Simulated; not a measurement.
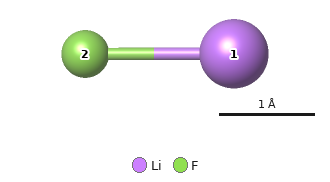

**Figure 1.** The starting structure (ball-and-stick view, seen on its broad side; atoms are numbered from 1 in the order of the input). Sticks mark near contacts. Bond lengths as drawn: F–Li 1.57 Å.

## Run report: LiF (charge +1), geometry relaxation

- system: LiF, charge +1, multiplicity 2
- method: MP2/6-31G*, UHF

The geometry was optimised with MP2/6-31G*. Figures and captions count atoms from 1; the log counts them from 0 in places.

### Input file
```yaml
crystal:
  periodic: [false, false, false]
  atoms:
    - {symbol: Li, position_ang: [-0.667398, 0.219346, -0.346491]}
    - {symbol: F, position_ang: [0.667398, -0.219346, 0.346491]}
basis:
  gaussian: {orbitals: "6-31G*"}
total_charge: 1
magnetization: {spin_polarized: true, initial_magnetization: 1}
correlation: {method: mp2}
relax: {}
```

Run on 1 thread of Arm Neoverse V1, 24 GiB of memory available, shared host.

Launched with:
```bash
dft run in.yaml --threads 1 --pin off --max-ram 3480MiB --events-out events.jsonl --progress --plain --runs-dir runs
```

### Output
```
The last accepted step is kept in runs//last_step.txt (removed where the run ends without a failure and the disk answers)
Functional definition: HF
  name "HF"
  exchange = exact_x
  correlation = 0
these checks for a lower state are left out or cut short: cluster_reference
291 factors; integrals over basis functions are off by at most 1.7e-4 eV
mean field evaluation 1: about -2898.3717 eV, gradient 2.7e1 eV
mean field evaluation 2: about -2898.3718 eV, gradient 2.7e1 eV
mean field evaluation 4: about -2900.5638 eV, gradient 5.2e-1 eV
mean field evaluation 8: about -2900.5640 eV, gradient 1.8e-6 eV
mean field evaluation 16: about -2900.5640 eV, gradient 4.3e-5 eV
mean field evaluation 32: about -2900.2285 eV, gradient 5.1e0 eV
mean field -2900.56396264 eV, -106.5937595542 hartree, gradient 2.0e-6 eV, S^2 0.752993; 8 other end points of the search recorded, 0 dependent functions left out
1 core orbitals not correlated: weight in the atoms' cores, before any rotation towards them, 1.000 or more for the frozen orbitals, at most 0.000 for the correlated occupied ones
reference -2900.56396264 eV, -106.5937595542 hartree; 5, 4 occupied and 24, 25 virtual orbitals, 291 factors
second order -3.39907150 eV of doubles, -0.00000000 eV of singles
the calculation of the forces begins
relax step   1: F+E_penalty+E_count = -2903.96303414 eV  Δ(F+E_penalty+E_count) = +0.000e0 eV  max|allowed force component| = 3.349e0 eV/Å  Δτ_max = 0.0000 Å  (168 SCF iters, accepted)
these checks for a lower state are left out or cut short: starts, cluster_reference, orbital_swaps, neighbouring_geometries, increment
291 factors; integrals over basis functions are off by at most 1.8e-4 eV
mean field -2900.86154818 eV, -106.6046956212 hartree, gradient 6.3e-6 eV, S^2 0.753061; 0 other end points of the search recorded, 0 dependent functions left out
1 core orbitals not correlated: weight in the atoms' cores, before any rotation towards them, 1.000 or more for the frozen orbitals, at most 0.000 for the correlated occupied ones
reference -2900.86154818 eV, -106.6046956212 hartree; 5, 4 occupied and 24, 25 virtual orbitals, 291 factors
second order -3.41075618 eV of doubles, -0.00000000 eV of singles
the calculation of the forces begins
relax step   2: F+E_penalty+E_count = -2904.27230436 eV  Δ(F+E_penalty+E_count) = -3.093e-1 eV  max|allowed force component| = 1.842e0 eV/Å  Δτ_max = 0.0521 Å  (24 SCF iters, accepted)
these checks for a lower state are left out or cut short: starts, cluster_reference, orbital_swaps, neighbouring_geometries, increment
291 factors; integrals over basis functions are off by at most 2.3e-4 eV
mean field evaluation 64: about -2901.0610 eV, gradient 7.6e-3 eV
mean field -2901.06140559 eV, -106.6120402454 hartree, gradient 7.1e-6 eV, S^2 0.753153; 0 other end points of the search recorded, 0 dependent functions left out
1 core orbitals not correlated: weight in the atoms' cores, before any rotation towards them, 1.000 or more for the frozen orbitals, at most 0.000 for the correlated occupied ones
reference -2901.06140559 eV, -106.6120402454 hartree; 5, 4 occupied and 24, 25 virtual orbitals, 291 factors
second order -3.42362818 eV of doubles, -0.00000000 eV of singles
the calculation of the forces begins
relax step   3: F+E_penalty+E_count = -2904.48503377 eV  Δ(F+E_penalty+E_count) = -2.127e-1 eV  max|allowed force component| = 6.683e-1 eV/Å  Δτ_max = 0.0769 Å  (24 SCF iters, accepted)
these checks for a lower state are left out or cut short: starts, cluster_reference, orbital_swaps, neighbouring_geometries, increment
291 factors; integrals over basis functions are off by at most 4.0e-4 eV
mean field -2901.12020088 eV, -106.6142009326 hartree, gradient 1.9e-6 eV, S^2 0.753277; 0 other end points of the search recorded, 0 dependent functions left out
1 core orbitals not correlated: weight in the atoms' cores, before any rotation towards them, 1.000 or more for the frozen orbitals, at most 0.000 for the correlated occupied ones
reference -2901.12020088 eV, -106.6142009326 hartree; 5, 4 occupied and 24, 25 virtual orbitals, 291 factors
second order -3.43160125 eV of doubles, -0.00000000 eV of singles
the calculation of the forces begins
relax step   4: F+E_penalty+E_count = -2904.55180213 eV  Δ(F+E_penalty+E_count) = -6.677e-2 eV  max|allowed force component| = 1.021e-1 eV/Å  Δτ_max = 0.1512 Å  (27 SCF iters, accepted)
these checks for a lower state are left out or cut short: starts, cluster_reference, orbital_swaps, neighbouring_geometries, increment
291 factors; integrals over basis functions are off by at most 3.5e-4 eV
mean field -2901.12386699 eV, -106.6143356595 hartree, gradient 6.8e-6 eV, S^2 0.753241; 0 other end points of the search recorded, 0 dependent functions left out
1 core orbitals not correlated: weight in the atoms' cores, before any rotation towards them, 1.000 or more for the frozen orbitals, at most 0.000 for the correlated occupied ones
reference -2901.12386699 eV, -106.6143356595 hartree; 5, 4 occupied and 24, 25 virtual orbitals, 291 factors
second order -3.43126009 eV of doubles, -0.00000000 eV of singles
the calculation of the forces begins
relax step   5: F+E_penalty+E_count = -2904.55512708 eV  Δ(F+E_penalty+E_count) = -3.325e-3 eV  max|allowed force component| = 7.111e-2 eV/Å  Δτ_max = 0.0589 Å  (25 SCF iters, accepted)
these checks for a lower state are left out or cut short: starts, cluster_reference, orbital_swaps, neighbouring_geometries, increment
291 factors; integrals over basis functions are off by at most 3.6e-4 eV
mean field -2901.12501298 eV, -106.6143777737 hartree, gradient 8.4e-6 eV, S^2 0.753255; 0 other end points of the search recorded, 0 dependent functions left out
1 core orbitals not correlated: weight in the atoms' cores, before any rotation towards them, 1.000 or more for the frozen orbitals, at most 0.000 for the correlated occupied ones
reference -2901.12501298 eV, -106.6143777737 hartree; 5, 4 occupied and 24, 25 virtual orbitals, 291 factors
second order -3.43173064 eV of doubles, -0.00000000 eV of singles
the calculation of the forces begins
mean field evaluation 96: about -2901.1250 eV, gradient 8.4e-6 eV
relax step   6: F+E_penalty+E_count = -2904.55674362 eV  Δ(F+E_penalty+E_count) = -1.617e-3 eV  max|allowed force component| = 4.303e-3 eV/Å  Δτ_max = 0.0188 Å  (25 SCF iters, accepted)
these checks for a lower state are left out or cut short: cluster_reference
291 factors; integrals over basis functions are off by at most 3.6e-4 eV
mean field evaluation 128: about -2901.0804 eV, gradient 2.5e0 eV
```

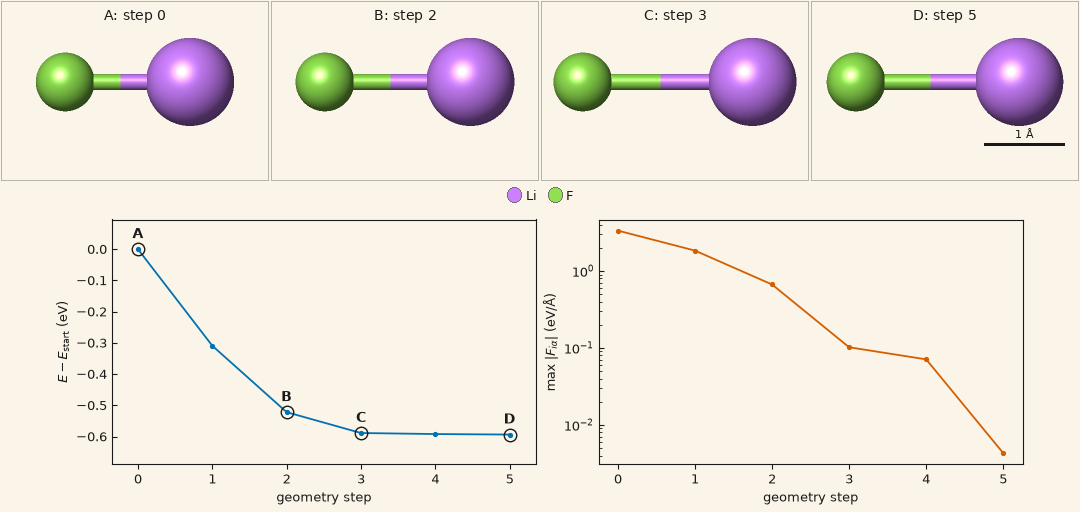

**Figure 2.** Frames of the relaxation (ball-and-stick view, seen at a tilt) above the curves, on which the letters mark them (the first geometry is step 0 here and step 1 in the log).

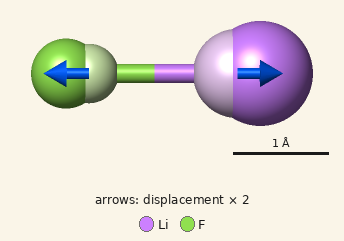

**Figure 3.** Start (faint) and end (solid) with the displacements as blue arrows, magnified 2 times (ball-and-stick view, seen at a tilt). The two geometries are laid on each other by the best rigid fit. The largest moves after the best rigid fit, 0.24 Å, are those of Li1 and F2. By element the largest moves are Li 0.24 Å, F 0.24 Å. Among the contacts that change: Li1–F2 1.567 → 2.047 Å. After 5 geometry steps the energy has fallen by 0.594 eV. Largest force component: 3.3 eV/Å at the start, 0.0043 eV/Å at the end. (Atoms are counted from 1 in the order of the input.)

```
mean field -2901.12501298 eV, -106.6143777737 hartree, gradient 8.4e-6 eV, S^2 0.753255; 9 other end points of the search recorded, 0 dependent functions left out
1 core orbitals not correlated: weight in the atoms' cores, before any rotation towards them, 1.000 or more for the frozen orbitals, at most 0.000 for the correlated occupied ones
reference -2901.12501298 eV, -106.6143777737 hartree; 5, 4 occupied and 24, 25 virtual orbitals, 291 factors
second order -3.43173064 eV of doubles, -0.00000000 eV of singles
the calculation of the forces begins
Total energy: -2904.55674362 eV, -106.7404915486 hartree
Atom 0 at    -0.871904     0.286558    -0.452664 Å, force    -0.004303     0.001414    -0.002234 eV/Å
Atom 1 at     0.871904    -0.286558     0.452664 Å, force     0.004303    -0.001414     0.002234 eV/Å
Dipole moment:    -1.209893     0.397642    -0.628136 e Å
Checks for a lower state left out: cluster_reference
```

### Trajectory as extended XYZ (Å, eV, eV/Å), 6 frames, from step=1 to step=6
```
2
Properties=species:S:1:pos:R:3:forces:R:3 step=1 energy=-2903.96303
Li   -0.6674    0.2193   -0.3465   -3.3495   1.1008  -1.7389
F     0.6674   -0.2193    0.3465    3.3495  -1.1008   1.7389
2
Properties=species:S:1:pos:R:3:forces:R:3 step=2 energy=-2904.27230
Li   -0.7117    0.2339   -0.3695   -1.8422   0.6055  -0.9564
F     0.7117   -0.2339    0.3695    1.8422  -0.6055   0.9564
2
Properties=species:S:1:pos:R:3:forces:R:3 step=3 energy=-2904.48503
Li   -0.7773    0.2555   -0.4035   -0.6683   0.2197  -0.3470
F     0.7773   -0.2555    0.4035    0.6683  -0.2197   0.3470
2
Properties=species:S:1:pos:R:3:forces:R:3 step=4 energy=-2904.55180
Li   -0.9061    0.2978   -0.4704    0.1021  -0.0336   0.0530
F     0.9061   -0.2978    0.4704   -0.1021   0.0336  -0.0530
2
Properties=species:S:1:pos:R:3:forces:R:3 step=5 energy=-2904.55513
Li   -0.8559    0.2813   -0.4444   -0.0711   0.0234  -0.0369
F     0.8559   -0.2813    0.4444    0.0711  -0.0234   0.0369
2
Properties=species:S:1:pos:R:3:forces:R:3 step=6 energy=-2904.55674
Li   -0.8719    0.2866   -0.4527   -0.0043   0.0014  -0.0022
F     0.8719   -0.2866    0.4527    0.0043  -0.0014   0.0022
```

### Summary

| quantity | value |
| --- | --- |
| outcome | converged |
| total energy | −106.740492 hartree |
| SCF energy | −106.614378 hartree |
| MP2 energy | −106.740492 hartree |
| correlation energy | −0.126114 hartree |
| basis functions | 30 |
| largest force | 0.005 eV/Å |
| ⟨S²⟩ | 0.753 |
| SCF solution under orbital rotations | stable |
| wall time | 1.5 s |
| peak memory | 0.083 GiB |
